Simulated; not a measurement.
## Electronic structure of CH3BF2Si in real space

Input

```
crystal:
  periodic: [false, false, false]
  atoms:
    - {symbol: F, position_ang: [0.393852, 1.647895, 1.967310]}
    - {symbol: C, position_ang: [-0.012980, 0.921741, 0.928570]}
    - {symbol: B, position_ang: [0.760004, -0.172784, 0.355441]}
    - {symbol: Si, position_ang: [-0.235779, -0.871140, -1.070716]}
    - {symbol: F, position_ang: [-1.657802, -0.293338, -1.494683]}
    - {symbol: H, position_ang: [-0.988195, 1.280143, 0.599461]}
    - {symbol: H, position_ang: [1.824431, -0.589813, 0.688251]}
    - {symbol: H, position_ang: [0.008668, -1.979802, -2.029534]}
basis:
  gaussian: {orbitals: def2-TZVPP}
hamiltonian: {xc: pbe0, dispersion: d4}
output: {orbitals: {seedname: orbitals}}
```

Run with:

```sh
dft run in.yaml --threads 2 --pin off --events-out ev --progress --plain --max-ram 4352MiB
```

Geometry: PBE0-D4/def2-TZVP.

Computed with RKS PBE0-D4/def2-TZVPP.

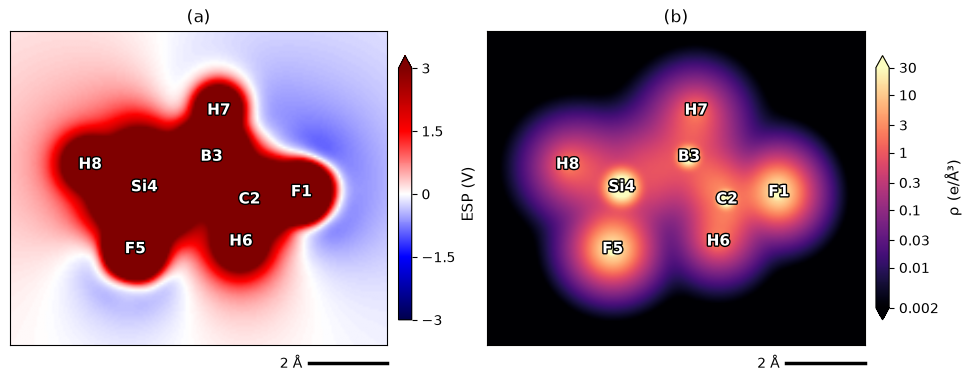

Figure 1. (a) electrostatic potential; (b) total electron density on the molecular plane.

### What do the fields say about this system?

The plane passes through F, C, B, Si and H nuclei. C–F (1.33 Å): the density is about 2.4 e/Å³ at the midpoint. C–B (1.46 Å): ρ at the midpoint is about 1.7 e/Å³. Si–F (1.59 Å): ρ is about 1.2 e/Å³ halfway. Si–B (1.87 Å): ρ at the midpoint is about 0.89 e/Å³. C–H (1.09 Å): ρ at the midpoint is about 2.1 e/Å³. In this plane, outside the dense part of the molecule, the potential is most negative (−0.9 V) near F1.

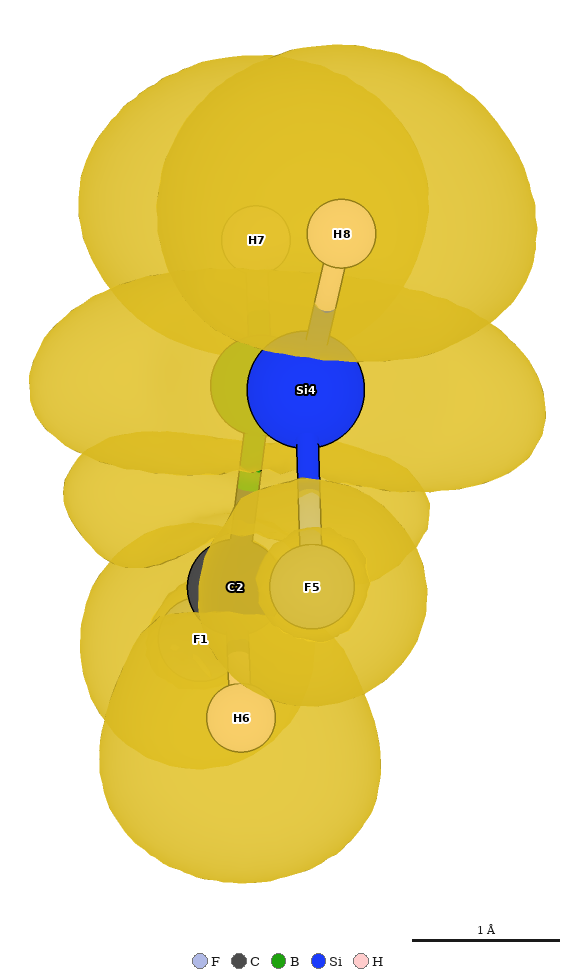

Figure 2. Isosurface of the electron localisation function at 0.75 (yellow), seen at an oblique angle. Only the valence region is drawn (cores and ρ < 0.01 e/Å³ removed).

### Identify the bonds, lone pairs and shells in this picture.

The ELF exceeds this value in one region between bonded B–C atoms (shared pairs), one region between bonded B–Si atoms (shared pairs), three regions around hydrogen nuclei, one region on F in which the atom's valence shell and bonds are merged and one region wrapped around F (its lone pairs, merged into a ring or cap). Profiles from the grid: C–F (1.33 Å): the ELF peaks at about 0.85 between the atoms: a shared but strongly polarised pair. C–B (1.46 Å): the ELF peaks at about 0.95 between the atoms: a covalent bond.

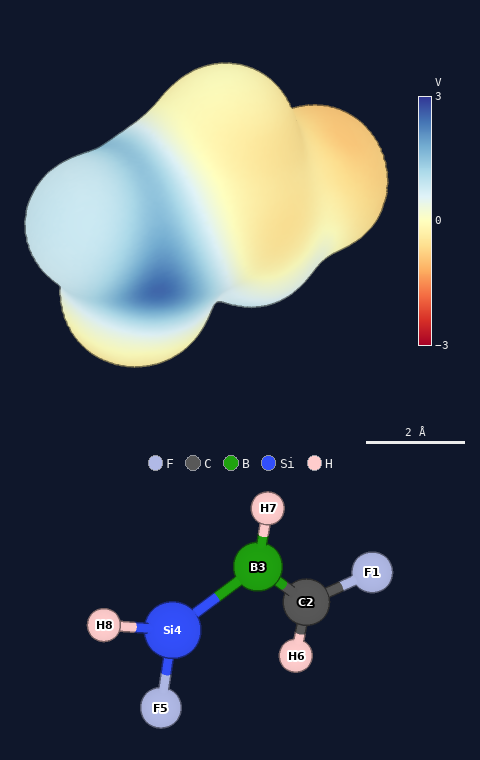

Figure 3. The electrostatic potential painted on the density surface at 0.002 e/bohr³, seen at a tilt; the colour scale runs from red (negative) to blue (positive). The bare structure is drawn below in the same view.

### Where is the surface potential most negative and most positive?

The most negative region (about −0.9 V) lies over F1, the most positive (about +2.4 V) over Si4.

Timing: the PBE0-D4/def2-TZVPP single point behind this (8 atoms in its input) needed 3.5 s (wall time) on 2 threads of Arm Neoverse V1. The host was shared, so the time is rough. The program was a development build.
